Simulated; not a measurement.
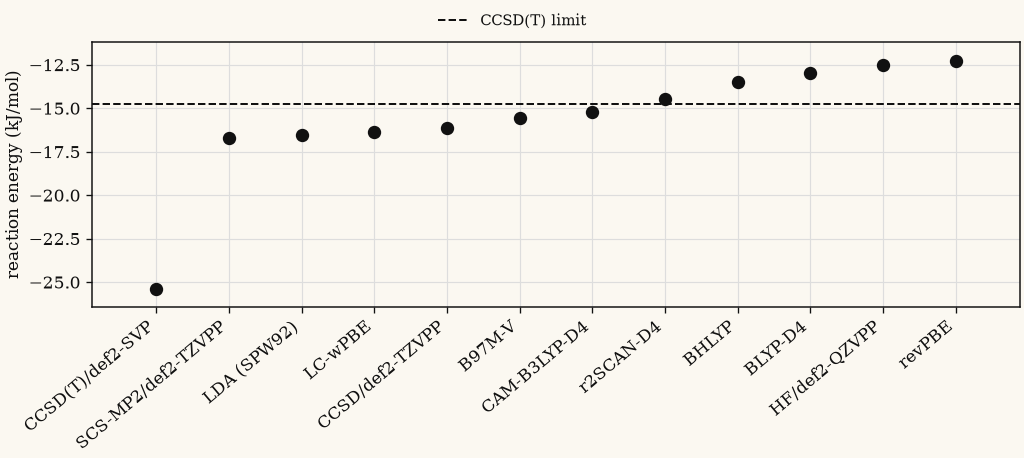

Electronic reaction energy of BSi₂H₇O ([SiH3]BO[SiH3]) + CH₄OZn (O[CH2][ZnH]) → CH₆OSiZn ([SiH3]O[CH2][ZnH]) + BSiH₅O (OB[SiH3]) (SMILES in brackets) at several levels (functionals in def2-TZVPP unless a basis is named), isolated molecules at PBE0-D4 triple-zeta geometries, minima by their frequencies, no zero-point or thermal terms. The line is frozen-core CCSD(T) at the basis limit (MP2 extrapolated from triple and quadruple zeta, plus CCSD(T) less MP2 in a smaller set). Choice of cores on heavy atoms: Zn/Cu 3s3p. No dispersion term is added to LC-wPBE, BHLYP and revPBE. The distance of CCSD(T)/def2-SVP, SCS-MP2/def2-TZVPP and CCSD/def2-TZVPP to the limit includes basis error.

Question: What do zero-point energy and temperature add?

Answer: Zero-point change 1.2 kJ/mol; at 298.15 K and 1 bar the CCSD(T) limit plus thermal terms gives an enthalpy of reaction of −14.5 and a free energy of −12.8 kJ/mol (harmonic PBE0-D4 modes, ideal gas).

Question: Give the values.

Answer:
```csv
level,kJ/mol,less CCSD(T) limit
CCSD(T)/def2-SVP,−25.4,−10.6
SCS-MP2/def2-TZVPP,−16.7,−1.9
LDA (SPW92),−16.6,−1.8
LC-wPBE,−16.4,−1.6
CCSD/def2-TZVPP,−16.1,−1.4
B97M-V,−15.5,−0.8
CAM-B3LYP-D4,−15.2,−0.4
r2SCAN-D4,−14.5,0.3
BHLYP,−13.5,1.3
BLYP-D4,−13.0,1.8
HF/def2-QZVPP,−12.5,2.3
revPBE,−12.3,2.5
CCSD(T) limit,−14.8,0.0
```

Note: no scalar relativity up to krypton; one conformer of each flexible molecule.
